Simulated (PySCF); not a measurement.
Run report: C6H13P, NMR shielding calculation

The run: NMR shielding calculation of C6H13P. Method and program: GIAO PBE0/pcSseg-1 NMR shielding, non-relativistic, gas phase (PySCF 2.14.0).

The run did not end well. The geometry comes from this level: GFN2-xTB.

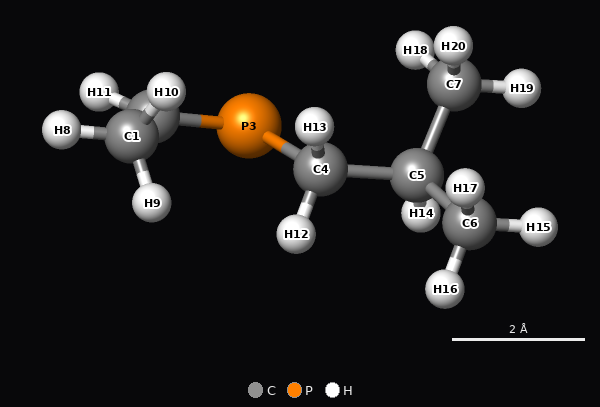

The structure as given in the input (ball-and-stick view, seen at a tilt; atoms are numbered from 1 in the order of the input). Bond lengths as drawn: C–C 1.49 to 1.53 Å, C–H 1.08 to 1.10 Å and C–P 1.67 to 1.87 Å.

## Input file
```
{"job": {"kind": "nmr", "xc": "PBE0", "basis": "pcSseg-1", "pop": true, "scf": {"max_cycle": 5, "aux": "def2-universal-jfit"}}, "charge": 0, "multiplicity": 1}
C      3.024923     0.470934     0.416816
C      2.661575    -0.723515    -0.400557
P      1.147156    -1.199422    -0.929483
C      0.069572     0.170101    -0.249828
C     -1.419739    -0.092846    -0.473674
C     -2.233135     1.139070    -0.081693
C     -1.869498    -1.310224     0.326795
H      4.104155     0.559730     0.513055
H      2.638082     1.387383    -0.031378
H      2.597066     0.399300     1.419213
H      3.477817    -1.376648    -0.680691
H      0.360837     1.101250    -0.747013
H      0.266706     0.283470     0.819872
H     -1.583374    -0.297238    -1.538093
H     -3.295533     0.958803    -0.228641
H     -1.946213     1.999729    -0.682246
H     -2.068603     1.383185     0.966326
H     -1.268726    -2.178434     0.058802
H     -2.913762    -1.537800     0.125773
H     -1.754455    -1.126151     1.393609
```

The first line tells a small driver script what to run in PySCF; the rest is the geometry in Å.

Launch command:
```bash
OMP_NUM_THREADS=1 python <driver script> task.json out
```

## Output
```
final grid: 149016 points
cycle   1  E = -576.7223890615  dE =  5.023e-01  |g| = 4.679e-01  |ddm| = 3.872e+00
cycle   2  E = -576.6936337938  dE =  2.876e-02  |g| = 5.610e-01  |ddm| = 8.773e-01
cycle   3  E = -576.7734737074  dE = -7.984e-02  |g| = 1.293e-01  |ddm| = 6.079e-01
cycle   4  E = -576.7781001351  dE = -4.626e-03  |g| = 4.375e-02  |ddm| = 1.829e-01
cycle   5  E = -576.7785894469  dE = -4.893e-04  |g| = 1.095e-02  |ddm| = 5.223e-02
SCF not converged, last energy = -576.7785894469
```

## What the run reported

```json
{"quantity": "outcome", "value": "not converged"}
{"quantity": "total energy", "value": "−576.778589 hartree"}
{"quantity": "HOMO", "value": "−6.88 eV"}
{"quantity": "LUMO", "value": "−1.24 eV"}
{"quantity": "dipole moment", "value": "1.65 D"}
{"quantity": "hardware", "value": "1 CPU thread, shared host"}
{"quantity": "wall time", "value": "7 s"}
{"quantity": "peak memory", "value": "0.6 GiB"}
```

Some settings of this run were drawn to be unusual or wrong. The run did not converge. At least one of its steps failed, so the values that rest on that step are not results.

Hardware used: one thread of Arm Neoverse V1. The machine was shared with other jobs.
